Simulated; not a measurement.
The calculation's input:

```
crystal:
  lattice:
    - [0.0, 2.8324206844, 2.9173933049]
    - [2.8324206844, 0.0, 2.9173933049]
    - [2.8324206844, 2.8324206844, 0.0]
  atoms:
    - { symbol: Zn, position: [0.0, 0.0, 0.0] }
    - { symbol: Se, position: [0.25, 0.25, 0.25] }
kpoints:
  mp_grid: { grid: [6, 6, 6] }
  band_path:
    path:
      - [0.0, 0.0, 0.0]
      - [-0.5, -0.5, 0.0]
      - [-0.375, -0.375, 0.25]
      - [-0.375, 0.0, 0.375]
      - [0.0, 0.0, 0.5]
      - [-0.5, -0.25, 0.25]
    npoints: 1
hamiltonian:
  xc: hse06
scf:
  occupations: { method: fixed }
  n_extra_bands: 4
output:
  forces: true
  stress: true
  eigenvalues: true
  write_density: true
  write_potential: true
  elf: true
  volumetric_format: npy
```

Below, planes, directions and counts refer to the conventional cell (a = 4.01 Å, b = 4.01 Å, c = 5.83 Å, α = 90.00°, β = 90.00°, γ = 90.00°).

Space group I-4m2; started from the zincblende prototype, which need not be the ambient phase; changed on purpose from its base cell (uniaxial z strain +3.0%).

All numbers below come from DFT, HSE06, plane waves, PAW.

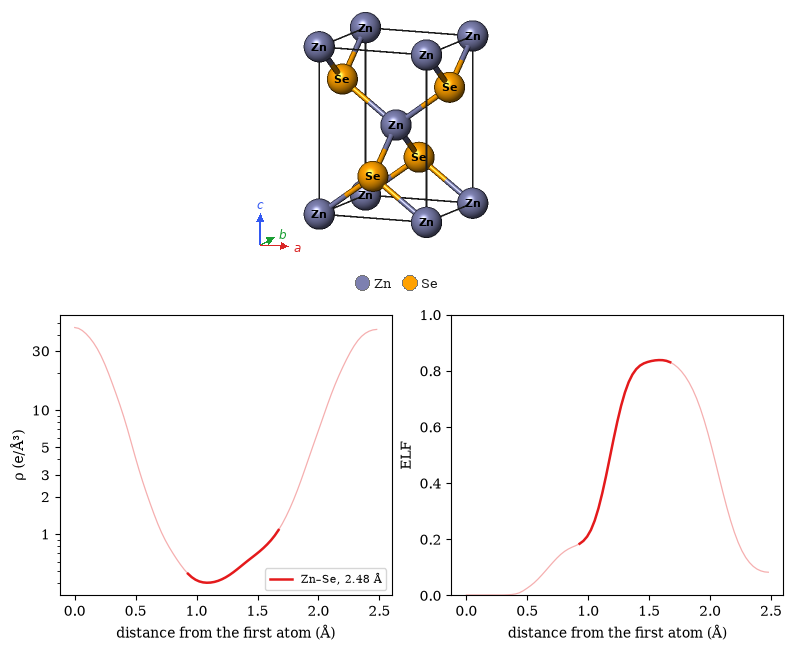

ZnSe. Valence pseudo-density and ELF along straight lines between neighbouring atoms. Thin, pale parts lie inside the atomic spheres. The structure is drawn too.

In a PAW calculation such maps are meaningful between the atoms, not at the nuclei.

Q: What can be read from the curves?

A: Zn–Se (2.48 Å): ρ is about 0.45 e/Å³ halfway; the ELF is about 0.60 at the midpoint.

Cost: the HSE06 single point behind this (2 atoms in its input) took 26 s (wall time) on one NVIDIA H100 GPU, with 2 threads of AMD EPYC 7R13 (Zen 3). The host was shared with other jobs. The program was a development build.
